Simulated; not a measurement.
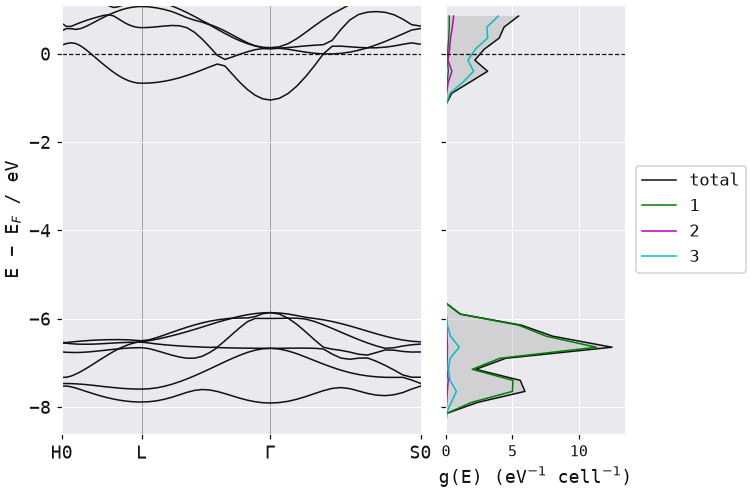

Band structure and density of states. Energies are counted from the Fermi level. The partial curves are projected on Löwdin-orthogonalised atomic shells.

Structure: RbScCl₂, space group R-3m, 4 atoms in the cell, a structure borrowed from another compound; a = 3.91 Å, b = 3.91 Å, c = 8.04 Å, α = 104.08°, β = 104.08°, γ = 60.00°.

Computed with an electronic-structure code: DFT with PBEsol, PAW plane waves, no spin polarisation, 10×10×5 k mesh, 420 eV cutoff, Fermi-Dirac smearing of 0.1 eV.

Question: Assign each number in the legend. The candidates: Cl, Rb, Sc.

Answer: 1 is Cl; 2 is Rb; 3 is Sc.

Question: Is there a gap at the Fermi level?

Answer: A metal: 2 bands cross the Fermi level along this path.

The structure was built from a prototype or by substitution, so it need not be a known phase.

The run behind this (4 atoms in its input) took 37 s (wall time) on one thread (processor not recorded). The program was a development build.
